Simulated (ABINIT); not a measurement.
**AlGaAs2 (zincblende [001] superlattice) (P-4m2): G0W0 with and without spin-orbit coupling**

Wanted: the effect of spin-orbit coupling on the quasiparticle gap of AlGaAs2 (zincblende [001] superlattice) (P-4m2).

Program: ABINIT 10.8.3. Level of theory: PBEsol and many-body steps on it, plane waves. Results are calculated unless marked as measured.

The structure was built from a prototype and need not be the compound's stable phase.

### 1. Set-up

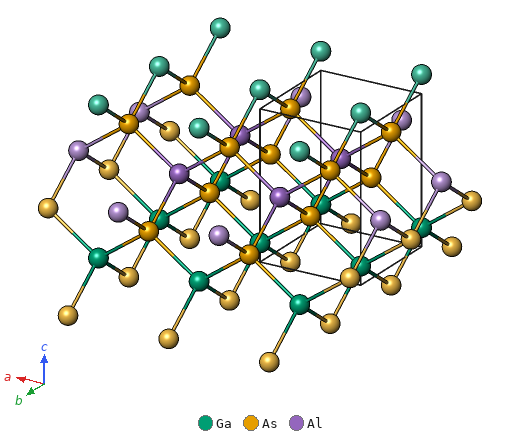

The starting structure, seen from a free direction (gallium teal, arsenic orange, aluminium purple). 2×2×1 cells are drawn. Some periodic images of atoms are drawn too.

As a file:

```cif
data_structure
_symmetry_space_group_name_H-M 'P 1'
_symmetry_Int_Tables_number 1
_cell_length_a 4.0129
_cell_length_b 4.0129
_cell_length_c 5.6531
_cell_angle_alpha 90.000
_cell_angle_beta 90.000
_cell_angle_gamma 90.000
_cell_volume 91.03
loop_
_atom_site_label
_atom_site_type_symbol
_atom_site_fract_x
_atom_site_fract_y
_atom_site_fract_z
_atom_site_occupancy
Ga1 Ga 0.00000 0.00000 0.12500 1
As2 As 0.50000 0.00000 0.37524 1
Al3 Al 0.50000 0.50000 0.62500 1
As4 As 0.00000 0.50000 0.87476 1
```

The structure was relaxed with PBEsol. The structure type comes from a generator and need not be one that this composition takes. The runs that relaxed it are not among those shown.

### 2. Empty states on the mesh, 4×4×2 mesh, 128 bands

This step: ABINIT 10.8.3; DFT, PBEsol, plane waves, norm-conserving pseudopotentials.

The sums over transitions need many empty states on a uniform mesh; this step solves for them.

Input file run.abi:

```
acell 3*1.0 Angstrom
rprim 
  4.012873860044 0.000000000000 0.000000000000
  0.000000000000 4.012873860044 0.000000000000
  0.000000000000 0.000000000000 5.653081698734
ntypat 3
znucl 31 33 13
natom 4
typat 1 2 3 2
xred 
  0.000000000000 0.000000000000 0.125000000000
  0.500000000000 0.000000000000 0.375237529043
  0.500000000000 0.500000000000 0.625000000000
  0.000000000000 0.500000000000 0.874762470957
pp_dirpath "pseudos"
pseudos "Ga.upf, As.upf, Al.upf"
ecut 45
ngkpt 4 4 2
nshiftk 1
shiftk 0 0 0
kptopt 1
chksymbreak 0
iscf -2
irdden 1
istwfk *1
nband 128
nbdbuf 10
tolwfr 1e-09
nstep 60
prtvol 0
indata_prefix "in"
outdata_prefix "out"
tmpdata_prefix "tmp"
```

The run is started by

```
$ OMP_NUM_THREADS=1 mpirun -n 8 abinit run.abi > log
```

Numbers of over 12 decimals in the logs are rounded to 6 here.

Log:

```text
.Version 10.8.3 of ABINIT. v10.8.2 released Aug 2026.

 Symmetries : space group P-4 m 2 (#115); Bravais tP (primitive tetrag.)
[... echo of the input left out ...]
== DATASET  1 ==================================================================
-   mpi_nproc: 8, omp_nthreads: 1 (-1 if OMP is not activated)
-    --> not optimal distribution: autoparal keyword recommended in input file <--

--- !DatasetInfo
iteration_state: {dtset: 1, }
dimensions: {natom: 4, nkpt: 12, mband: 128, nsppol: 1, nspinor: 1, nspden: 1, mpw: 8901, }
cutoff_energies: {ecut:  45.0, pawecutdg:  -1.0, }
[...]
1.74045    1.74921    1.76653    1.77128    1.77128    1.88320    1.88320    1.88761
   1.92674    1.94883    1.94889    1.96024    1.96917    1.97809    1.98238    1.98486
 prteigrs : prtvol=0 or 1, do not print more k-points.

== END DATASET(S) ==============================================================
================================================================================

 -outvars: echo values of variables after computation  --------
            nband         128
             nkpt          12
          spgroup         115
 [... the other variables as echoed above ...]

 Calculation completed.
```

The job ended after 2.6 min (8 MPI ranks of Arm Neoverse N1, shared host; peak memory 0.86 GiB).

This step gave:

```
gap                                                           : 0.9957 eV
k of the valence top                                          : 0, 0, 0
k of the conduction bottom                                    : 0, 0, 0
least direct gap                                              : 0.9957 eV
k points computed                                             : 12
lowest point of the top converged band, above the valence top : 46.18 eV
```

On this mesh the gap is 0.996 eV.

The density comes from a self-consistent run that is not shown.

### 3. Screening, 4×4×2 mesh, 118 bands, screening to 149.7 eV

The RPA dielectric matrix is built and inverted for each q.

This step: RPA screening on PBEsol, plane waves, norm-conserving pseudopotentials.

Changes to run.abi since step 2:

```diff
@@ -22,10 +22,11 @@
 chksymbreak 0
-iscf -2
-irdden 1
 istwfk *1
-nband 128
-nbdbuf 10
-tolwfr 1e-09
-nstep 60
-prtvol 0
+occopt 1
+irdwfk 1
+optdriver 3
+nband 118
+ecuteps 5.5
+inclvkb 0
+awtr 1
+symchi 1
 indata_prefix "in"
```

Log:

```text
.Version 10.8.3 of ABINIT. v10.8.2 released Aug 2026.

 Symmetries : space group P-4 m 2 (#115); Bravais tP (primitive tetrag.)
[... echo of the input left out ...]
== DATASET  1 ==================================================================
-   mpi_nproc: 8, omp_nthreads: 1 (-1 if OMP is not activated)

--- !DatasetInfo
iteration_state: {dtset: 1, }
dimensions: {natom: 4, nkpt: 12, mband: 118, nsppol: 1, nspinor: 1, nspden: 1, mpw: 8901, }
cutoff_energies: {ecut:  45.0, pawecutdg:  -1.0, }
electrons: {nelect:   7.00000000E+01, charge:   0.00000000E+00, occopt:   1.00000000E+00, tsmear:   1.00000000E-02, }

 SCREENING: Calculation of the susceptibility and dielectric matrices

 Based on a program developped by R.W. Godby, V. Olevano, G. Onida, and L. Reining.
 Incorporated in ABINIT by V. Olevano, G.-M. Rignanese, and M. Torrent.
.Using double precision arithmetic ; gwpc =  8

[... cell and pseudopotentials left out ...]
--------------------------------------------------------------------------------

 ==== K-mesh for the wavefunctions ====
 Number of points in the irreducible wedge :    12
[... list of points left out ...]
 Together with  8 symmetry operations and time-reversal symmetry
 yields    32 points in the full Brillouin Zone.

 ==== Q-mesh for the screening function ====
 Number of points in the irreducible wedge :    12
[... list of points left out ...]
 Together with  8 symmetry operations and time-reversal symmetry
 yields    32 points in the full Brillouin Zone.

 setmesh: FFT mesh size selected  =    36x   36x   48
          total number of points  =        62208

 vcoul_init : cutoff-mode = AUXILIARY_FUNCTION
 q-points for optical limit:   1
     1)      0.000010    0.000020    0.000030

- screening: taking advantage of time-reversal symmetry
- Maximum band index for partially occupied states nbvw = 35
- Remaining bands to be divided among processors   nbcw = 83
- Number of bands treated by each node ~10

 Number of electrons calculated from density =   70.0000; Expected =   70.0000
 average of density, n =  0.113948
 r_s =    1.2796
 omega_plasma =   32.5618 [eV]

 calculating chi0 at frequencies [eV] :
  1    0.000000E+00    0.000000E+00
  2    0.000000E+00    3.256178E+01

--------------------------------------------------------------------------------
  q-point number  1        q = ( 0.000000, 0.000000, 0.000000) [r.l.u.]
--------------------------------------------------------------------------------
[... chi0 elements left out ...]
 For q-point:  0.000010 0.000020 0.000030
  dielectric constant =  29.5448
  dielectric constant without local fields =  31.8999

  Average fulfillment of the sum rule on Im[epsilon] for q-point    1 :     26.86  [%]
[... wings left out ...]
  q-point number  2        q = ( 0.250000, 0.000000, 0.000000) [r.l.u.]
--------------------------------------------------------------------------------
[... chi0 elements left out ...]
  Average fulfillment of the sum rule on Im[epsilon] for q-point    2 :     30.19  [%]

 [... 10 further q-points ...]
```

It took 4 min on 8 MPI ranks; peak memory 5.3 GiB; 32 min of CPU time.

This step gave:

| Property | Result |
| --- | --- |
| ε∞ with local fields, on this mesh, along the program's q direction | 29.54 |
| the same without local fields | 31.90 |
| plasma frequency | 32.56 eV |
| plane waves in the screening matrix | 363 |

Local fields lower ε∞ by 7 %. On a Γ-centred mesh this coarse the value itself is usually too large, while a short band sum pulls it down.

### 4. Scalar-relativistic

The self-energy is evaluated for the states that the input lists, and the levels follow from it, in one-shot runs by the linearised quasiparticle equation.

This step: G0W0 on PBEsol, plane waves, norm-conserving pseudopotentials.

Changes to run.abi since step 3:

```diff
@@ -25,8 +25,15 @@
 irdwfk 1
-optdriver 3
+optdriver 4
 nband 118
+gwcalctyp 0
+ecutsigx 45
+symsigma 1
+nkptgw 1
+kptgw 
+  0.0000000000 0.0000000000 0.0000000000
+bdgw 
+  34 37
 ecuteps 5.5
-inclvkb 0
-awtr 1
-symchi 1
+irdscr 1
+ppmodel 1
 indata_prefix "in"
```

Log:

```text
.Version 10.8.3 of ABINIT. v10.8.2 released Aug 2026.

 Symmetries : space group P-4 m 2 (#115); Bravais tP (primitive tetrag.)
[... echo of the input left out ...]
== DATASET  1 ==================================================================
-   mpi_nproc: 8, omp_nthreads: 1 (-1 if OMP is not activated)

--- !DatasetInfo
iteration_state: {dtset: 1, }
dimensions: {natom: 4, nkpt: 12, mband: 118, nsppol: 1, nspinor: 1, nspden: 1, mpw: 8901, }
cutoff_energies: {ecut:  45.0, pawecutdg:  -1.0, }
electrons: {nelect:   7.00000000E+01, charge:   0.00000000E+00, occopt:   1.00000000E+00, tsmear:   1.00000000E-02, }

 SIGMA: Calculation of the GW corrections

 Based on a program developped by R.W. Godby, V. Olevano, G. Onida, and L. Reining.
 Incorporated in ABINIT by V. Olevano, G.-M. Rignanese, and M. Torrent.
.Using double precision arithmetic ; gwpc =  8

[... cell and pseudopotentials left out ...]
--------------------------------------------------------------------------------

 ==== K-mesh for the wavefunctions ====
 Number of points in the irreducible wedge :    12
[... list of points left out ...]
 Together with  8 symmetry operations and time-reversal symmetry
 yields    32 points in the full Brillouin Zone.

 ==== Q-mesh for screening function ====
 Number of points in the irreducible wedge :    12
[... list of points left out ...]
 Together with  8 symmetry operations and time-reversal symmetry
 yields    32 points in the full Brillouin Zone.

 vcoul_init : cutoff-mode = AUXILIARY_FUNCTION
 q-points for optical limit:   1
     1)      0.000010    0.000020    0.000030
 setmesh: FFT mesh size selected  =    45x   45x   72
          total number of points  =       145800

 Number of electrons calculated from density =   70.0000; Expected =   70.0000
 average of density, n =  0.113948
 r_s =    1.2796
 omega_plasma =   32.5618 [eV]

 === KS Band Gaps ===
  >>>> For spin  1
   Minimum direct gap =   0.9957 [eV], located at k-point      :   0.0000  0.0000  0.0000
   Fundamental gap    =   0.9957 [eV], Top of valence bands at :   0.0000  0.0000  0.0000
                                       Bottom of conduction at :   0.0000  0.0000  0.0000
 SIGMA fundamental parameters:
 PLASMON POLE MODEL  1
 number of plane-waves for SigmaX                 8901
 number of plane-waves for SigmaC and W            363
 number of plane-waves for wavefunctions          8901
 number of bands                                   118
 number of independent spin polarizations            1
 number of spinorial components                      1
 number of k-points in IBZ                          12
 number of q-points in IBZ                          12
 number of symmetry operations                       8
 number of k-points in BZ                           32
 number of q-points in BZ                           32
 number of frequencies for dSigma/dE                 9
 frequency step for dSigma/dE [eV]                0.25
 number of omega for Sigma on real axis              0
 max omega for Sigma on real axis  [eV]           0.00
 zcut for avoiding poles [eV]                     0.10

 EPSILON^-1 parameters (SCR file):
 dimension of the eps^-1 matrix on file            363
 dimension of the eps^-1 matrix used               363
 number of plane-waves for wavefunctions          8901
 number of bands                                   118
 number of q-points in IBZ                          12
 number of frequencies                               2
 number of real frequencies                          1
 number of imag frequencies                          1

 matrix elements of self-energy operator (all in [eV])

 Perturbative Calculation

--- !SelfEnergy_ee
iteration_state: {dtset: 1, }
kpoint     : [   0.000,    0.000,    0.000, ]
spin       : 1
KS_gap     :    0.996
QP_gap     :    1.689
Delta_QP_KS:    0.693
data: !SigmaeeData |
     Band     E0 <VxcDFT>   SigX SigC(E0)      Z dSigC/dE  Sig(E)    E-E0       E
       34   5.060 -13.723 -15.315   1.507   0.793  -0.261 -13.790  -0.067   4.994
       35   5.060 -13.723 -15.315   1.507   0.793  -0.261 -13.790  -0.067   4.994
       36   6.056 -13.435  -9.393  -3.259   0.800  -0.249 -12.808   0.626   6.682
       37   6.453  -9.535  -5.742  -3.554   0.807  -0.239  -9.342   0.192   6.646

== END DATASET(S) ==============================================================
================================================================================

 -outvars: echo values of variables after computation  --------
           etotal      0.0000000000E+00
            nband         118
             nkpt          12
          spgroup         115
 [... the other variables as echoed above ...]

 Calculation completed.
```

Wall time 17 s (8 MPI ranks); peak memory 2.9 GiB.

Numbers from this step:

```
G0W0 gap on the points computed              : 1.652 eV
starting gap on the mesh                     : 0.9957 eV
k of the valence top                         : 0, 0, 0
k of the conduction bottom                   : 0, 0, 0
Z at the valence top                         : 0.793
Z at the conduction bottom                   : 0.807
least direct G0W0 gap on the computed points : 1.652 eV
```

The gap on the mesh goes from 1.00 eV to 1.65 eV, a correction of +0.66 eV.

### 5. Empty states on the mesh, 4×4×2 mesh, 258 bands

This step: DFT, PBEsol with spin-orbit coupling, plane waves, norm-conserving pseudopotentials.

Changes to run.abi since step 4:

```diff
@@ -17,2 +17,3 @@
 ecut 45
+nspinor 2
 ngkpt 4 4 2
@@ -22,18 +23,10 @@
 chksymbreak 0
+iscf -2
+irdden 1
 istwfk *1
-occopt 1
-irdwfk 1
-optdriver 4
-nband 118
-gwcalctyp 0
-ecutsigx 45
-symsigma 1
-nkptgw 1
-kptgw 
-  0.0000000000 0.0000000000 0.0000000000
-bdgw 
-  34 37
-ecuteps 5.5
-irdscr 1
-ppmodel 1
+nband 258
+nbdbuf 22
+tolwfr 1e-09
+nstep 60
+prtvol 0
 indata_prefix "in"
```

Log:

```text
.Version 10.8.3 of ABINIT. v10.8.2 released Aug 2026.

 Symmetries : space group P-4 m 2 (#115); Bravais tP (primitive tetrag.)
[... echo of the input left out ...]
== DATASET  1 ==================================================================
-   mpi_nproc: 8, omp_nthreads: 1 (-1 if OMP is not activated)
-    --> not optimal distribution: autoparal keyword recommended in input file <--

--- !DatasetInfo
iteration_state: {dtset: 1, }
dimensions: {natom: 4, nkpt: 12, mband: 258, nsppol: 1, nspinor: 2, nspden: 1, mpw: 8901, }
cutoff_energies: {ecut:  45.0, pawecutdg:  -1.0, }
[...]
1.92674    1.92674    1.94836    1.94837    1.94937    1.94938    1.96024    1.96027
   1.96910    1.96934    1.97796    1.97822    1.97896    1.97999    1.98401    1.98502
   1.98533    1.98550
 prteigrs : prtvol=0 or 1, do not print more k-points.

== END DATASET(S) ==============================================================
================================================================================

 -outvars: echo values of variables after computation  --------
            nband         258
             nkpt          12
          spgroup         115
 [... the other variables as echoed above ...]

 Calculation completed.
```

The job ended after 17 min (8 MPI ranks; peak memory 1.6 GiB; 2.3 h of CPU time).

This step gave:

```yaml
gap: 0.8942 eV
k_of_the_valence_top: 0, 0, 0
k_of_the_conduction_bottom: 0, 0, 0
least_direct_gap: 0.8942 eV
k_points_computed: 12
lowest_point_of_the_top_converged_band_above_the_valence_top: 46.07 eV
```

On this mesh the gap is 0.894 eV.

The density comes from a self-consistent run that is not shown, made with spin-orbit coupling and fully relativistic files.

### 6. Screening, 4×4×2 mesh, 236 bands, screening to 149.7 eV

This step: RPA screening on PBEsol with spin-orbit coupling, plane waves, norm-conserving pseudopotentials.

Changes to run.abi since step 5:

```diff
@@ -23,10 +23,11 @@
 chksymbreak 0
-iscf -2
-irdden 1
 istwfk *1
-nband 258
-nbdbuf 22
-tolwfr 1e-09
-nstep 60
-prtvol 0
+occopt 1
+irdwfk 1
+optdriver 3
+nband 236
+ecuteps 5.5
+inclvkb 0
+awtr 1
+symchi 1
 indata_prefix "in"
@@ -34 +35,2 @@
 tmpdata_prefix "tmp"
+gwmem 10
```

Log:

```text
.Version 10.8.3 of ABINIT. v10.8.2 released Aug 2026.

 Symmetries : space group P-4 m 2 (#115); Bravais tP (primitive tetrag.)
[... echo of the input left out ...]
== DATASET  1 ==================================================================
-   mpi_nproc: 8, omp_nthreads: 1 (-1 if OMP is not activated)

--- !DatasetInfo
iteration_state: {dtset: 1, }
dimensions: {natom: 4, nkpt: 12, mband: 236, nsppol: 1, nspinor: 2, nspden: 1, mpw: 8901, }
cutoff_energies: {ecut:  45.0, pawecutdg:  -1.0, }
electrons: {nelect:   7.00000000E+01, charge:   0.00000000E+00, occopt:   1.00000000E+00, tsmear:   1.00000000E-02, }

 SCREENING: Calculation of the susceptibility and dielectric matrices

 Based on a program developped by R.W. Godby, V. Olevano, G. Onida, and L. Reining.
 Incorporated in ABINIT by V. Olevano, G.-M. Rignanese, and M. Torrent.
.Using double precision arithmetic ; gwpc =  8

[... cell and pseudopotentials left out ...]
--------------------------------------------------------------------------------

 ==== K-mesh for the wavefunctions ====
 Number of points in the irreducible wedge :    12
[... list of points left out ...]
 Together with  8 symmetry operations and time-reversal symmetry
 yields    32 points in the full Brillouin Zone.

 ==== Q-mesh for the screening function ====
 Number of points in the irreducible wedge :    12
[... list of points left out ...]
 Together with  8 symmetry operations and time-reversal symmetry
 yields    32 points in the full Brillouin Zone.

 setmesh: FFT mesh size selected  =    36x   36x   48
          total number of points  =        62208

 vcoul_init : cutoff-mode = AUXILIARY_FUNCTION
 q-points for optical limit:   1
     1)      0.000010    0.000020    0.000030

- screening: taking advantage of time-reversal symmetry
- Maximum band index for partially occupied states nbvw = 70
- Remaining bands to be divided among processors   nbcw = 166
- Number of bands treated by each node ~20

 Number of electrons calculated from density =   70.0000; Expected =   70.0000
 average of density, n =  0.113948
 r_s =    1.2796
 omega_plasma =   32.5618 [eV]

 calculating chi0 at frequencies [eV] :
  1    0.000000E+00    0.000000E+00
  2    0.000000E+00    3.256178E+01

--------------------------------------------------------------------------------
  q-point number  1        q = ( 0.000000, 0.000000, 0.000000) [r.l.u.]
--------------------------------------------------------------------------------
[... chi0 elements left out ...]
 For q-point:  0.000010 0.000020 0.000030
  dielectric constant =  31.0421
  dielectric constant without local fields =  33.4408

  Average fulfillment of the sum rule on Im[epsilon] for q-point    1 :     26.86  [%]
[... wings left out ...]
  q-point number  2        q = ( 0.250000, 0.000000, 0.000000) [r.l.u.]
--------------------------------------------------------------------------------
[... chi0 elements left out ...]
  Average fulfillment of the sum rule on Im[epsilon] for q-point    2 :     30.24  [%]

 [... 10 further q-points ...]
```

It took 44 min on 8 MPI ranks; peak memory 3.1 GiB.

Numbers from this step:

- ε∞ with local fields, on this mesh, along the program's q direction: 31.04
- the same without local fields: 33.44
- plasma frequency: 32.56 eV
- plane waves in the screening matrix: 363

(Part 1 of 2 ends here.)

[Paths, hosts, dates, memory and timing lines, banners, echoed tables and standing remarks are left out of the program output.]

[Logs are printed without paths, hosts, clocks, repeated set-up lines and the standing remarks that a program may print on its own settings, such as how far it seeks lower states.]

[Runs of the session that timed out or met a known fault of the program may be left out.]

[Hosts, paths, dates, database ids (printed as entryN), source tags and the programs' standing remarks are cut or masked in the printed files.]

[G0W0 gaps are taken among the corrected bands and points alone; a level outside them can change the order at an edge.]

[Where the unnamed code stands beside ABINIT at settings called matched, ABINIT's density can come from a denser mesh and the files from another edition; pairs whose starting gaps differed by over 0.03 eV were left out, so agreement reads better than it is.]
